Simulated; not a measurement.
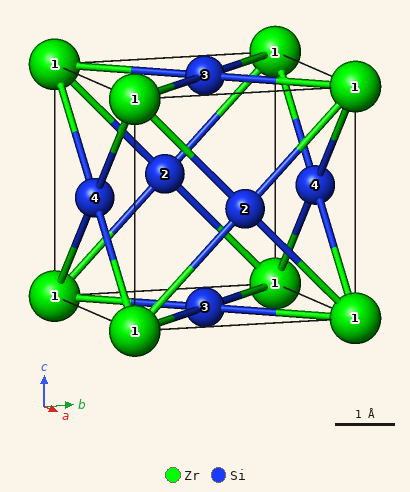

The input geometry (ball-and-stick view of the cell of the calculation, seen slightly off an axis; atoms are numbered from 1 in the order of the input).

Single-point calculation, with input and output: ZrSi$_{3}$

The run: single-point calculation of ZrSi$_{3}$ (Pm-3m, 4 atoms in the cell). Method and program: DFT, PBE, plane waves, PAW.

The structure was built on a prototype by a generator; it need not be a known phase.

## Input
```yaml
crystal:
  lattice:
    - [3.9899433751, 0.0, 0.0]
    - [0.0, 3.9899433751, 0.0]
    - [0.0, 0.0, 3.9899433751]
  atoms:
    - { symbol: Zr, position: [0.0, 0.0, 0.0] }
    - { symbol: Si, position: [0.0, 0.5, 0.5] }
    - { symbol: Si, position: [0.5, 0.5, 0.0] }
    - { symbol: Si, position: [0.5, 0.0, 0.5] }
basis:
  ecutwfc: 420
  ecutrho_ratio: 4
kpoints:
  mp_grid: { grid: [8, 8, 8] }
hamiltonian:
  xc: pbe
scf:
  occupations: { method: gaussian, width: 0.05 }
  mixing_beta: 0.3
  max_iter: 75
output:
  forces: true
  stress: true
```

Launched with:
```bash
dft run input.yaml --threads 2 --pin off --max-ram 2662MiB --backend cpu --events-out ev --progress --plain --runs-dir out
```

## Output
```
Error: YAML parse error: error: line 20 column 3: unknown field `mixing_beta`, expected one of max_iter, algorithm, n_extra_bands, self_checks, convergence, lower_state_search, omitted_lower_state_checks, lower_solution_reach, mixing, occupations, eigensolver, initial_density, exx
  --> <input>:20:3
   |
18 | scf:
19 |   occupations: { method: gaussian, width: 0.05 }
20 |   mixing_beta: 0.3
   |   ^ unknown field `mixing_beta`, expected one of max_iter, algorithm, n_extra_bands, self_checks, convergence, lower_state_search, omitted_lower_state_checks, lower_solution_reach, mixing, occupations, eigensolver, initial_density, exx
21 |   max_iter: 75
22 | output:
   |
```

## What the run reported

| quantity | value |
| --- | --- |
| outcome | refused by the program |
| space group (tolerance 0.01 Å) | Pm-3m (221) |
| hardware | 2 threads of Arm Neoverse V2, 24 GiB of memory available, shared host |

## Diagnosis

The input was spoiled on purpose: a keyword of another program (`scf.mixing_beta`). The program refused the input: “YAML parse error: error: line 20 column 3: unknown field `mixing_beta`, expected one of max_iter, algorithm, n_extra_bands, self_checks, convergence, lower_state_search, omitted_lower_state_checks, lower_solution_reach, mixing, occupations, eigensolver, initial_density, exx --> <input>:20:3 | 18 | scf: 19 | …”

The run behind this (4 atoms in its input) lasted 0.02 s of wall time on 2 threads of Arm Neoverse V2. The machine was shared, and the program was a development build.
